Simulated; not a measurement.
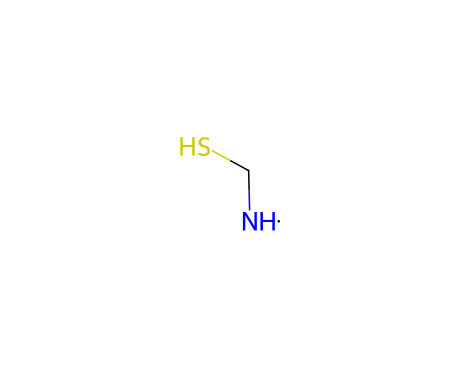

State: neutral, doublet. Computed geometry: PBE0-D4/def2-TZVP optimisation. No frequency run is at hand to confirm it as a minimum. Properties computed with UHF-CCSD(T), frozen core/def2-TZVPP.

> Give the ⟨S²⟩ of the determinant at this level.

0.762.

> Estimate the T1 diagnostic.

0.014.

Cost: the CCSD(T)/def2-TZVPP run behind this (7 atoms in its input) needed 82 s (wall time) on 2 threads of Arm Neoverse V2. The host was shared with other jobs. The program was a development build.
